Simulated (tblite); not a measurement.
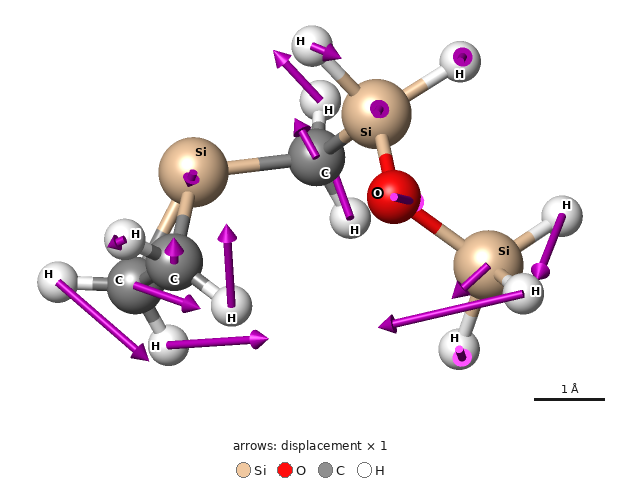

This is a relaxation of C3H11OSi3 (multiplicity 2). The starting structure is drawn; purple arrows show the displacements, at their true length. The two geometries are superimposed by the best rigid fit.

The picture is a ball-and-stick view, seen at a tilt.

All numbers below come from tblite, GFN2-xTB geometry optimisation, gas phase. 

Atoms of which element are displaced furthest, and by how much?

Hydrogen: up to 2.23 Å, against 1.18 Å for oxygen.

Describe the change and its energy.

The energy falls by 94.9 kJ/mol in 210 geometry steps. An H atom moves most after the best rigid fit: 2.23 Å. By element the largest moves are H 2.23 Å, O 1.18 Å, C 1.14 Å, Si 0.73 Å. Among the contacts that change: Si–Si 2.855 → 3.221 Å, O–Si 1.716 → 1.616 Å, O–Si 1.682 → 1.617 Å, C–Si 1.851 → 1.909 Å. Bond angles that change, for instance: Si–O–Si 114.3° → 170.2°, Si–C–H 112.6° → 122.3°, O–Si–H 113.9° → 105.3°. Among other motions, torsion angles change about C–Si by about 60°.

Cost: the GFN2-xTB geometry optimisation behind this (18 atoms in its input) needed 2 s of wall time on one thread of Arm Neoverse V1, with a peak memory of 0.18 GiB. The host was shared with other jobs.
